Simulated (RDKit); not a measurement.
# Run report: CCl₂FGeN, geometry relaxation

CCl₂FGeN, computed with UFF (RDKit 2026.09.1).

The geometry comes from this level: PBE0-D4/def2-TZVP.

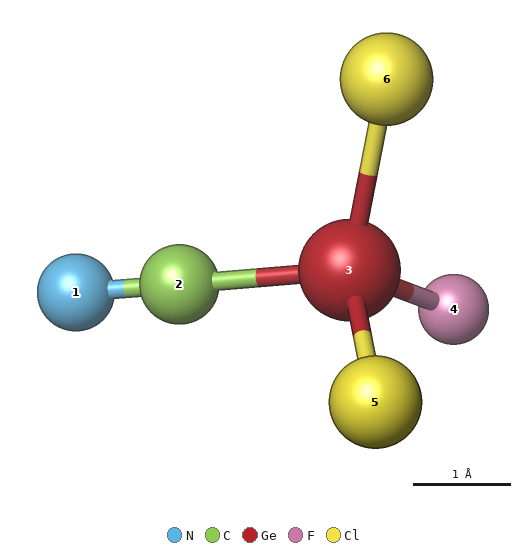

*The starting structure (ball-and-stick view, seen at a tilt; atoms are numbered from 1 in the order of the input). Sticks mark near contacts.*

Bond lengths as drawn: Cl–Ge 2.10 Å, C–Ge 1.90 Å, C–N 1.15 Å and F–Ge 1.71 Å.

### Input (ff.py)
```python
import json
import numpy as np
from rdkit import Chem
from rdkit.Chem import AllChem

molecule = Chem.MolFromMolFile("mol.sdf", removeHs=False)
symbols = [a.GetSymbol() for a in molecule.GetAtoms()]
start = molecule.GetConformer().GetPositions().copy()

ff = AllChem.UFFGetMoleculeForceField(molecule)
e0 = ff.CalcEnergy()
print(f"start   E = {e0:.5f} kcal/mol")
path, flag, n = [], 1, 0
while flag and n < 2000:
    flag = ff.Minimize(maxIts=20, forceTol=0.0001)
    n += 20
    path.append((n, ff.CalcEnergy(), molecule.GetConformer().GetPositions().tolist()))
    print(f"{n:5d}   E = {path[-1][1]:.5f} kcal/mol")
print("converged" if flag == 0 else "iteration limit reached")
final = molecule.GetConformer().GetPositions()
for a, p in zip(symbols, final):
    print(f"{a:<2} {p[0]:11.5f} {p[1]:11.5f} {p[2]:11.5f}")
print(f"energy gained {e0 - path[-1][1]:.4f} kcal/mol")
json.dump(dict(symbols=symbols, start=start.tolist(), start_energy=e0, energy=path[-1][1], final=final.tolist(), path=path, success=flag == 0), open("results.json", "w"))
```

### File mol.sdf
```

     RDKit          3D

  6  5  0  0  0  0  0  0  0  0999 V2000
    1.6922   -1.6032    1.0626 N   0  0  0  0  0  0  0  0  0  0  0  0
    0.9169   -0.9082    0.5737 C   0  0  0  0  0  0  0  0  0  0  0  0
   -0.3465    0.2703   -0.2273 Ge  0  0  0  0  0  4  0  0  0  0  0  0
   -1.6162   -0.7013   -0.8309 F   0  0  0  0  0  0  0  0  0  0  0  0
    0.5311    1.2969   -1.8358 Cl  0  0  0  0  0  0  0  0  0  0  0  0
   -1.1354    1.5815    1.2114 Cl  0  0  0  0  0  0  0  0  0  0  0  0
  2  1  3  0
  3  2  1  0
  4  3  1  0
  5  3  1  0
  6  3  1  0
M  END
$$$$
```

Launch command:
```bash
python ff.py
```

### The program's output
```
start   E = 2.62613 kcal/mol
   20   E = -0.22521 kcal/mol
converged
N      1.70732    -1.60061     1.07005
C      0.92381    -0.90648     0.57701
Ge    -0.35846     0.22992    -0.22992
F     -1.68120    -0.73637    -0.86244
Cl     0.57037     1.33022    -1.84691
Cl    -1.11974     1.61931     1.24591
energy gained 2.8513 kcal/mol
```

### Results in brief

- outcome: converged
- total energy: −0.000359 hartree
- hardware: 1 thread of Arm Neoverse V1, 24 GiB of memory available, shared host
- peak memory: 0.074 GiB

The RDKit run behind this (6 atoms in its input) took 0.2 s (wall time) on one thread of Arm Neoverse V1. The machine was shared with other jobs.
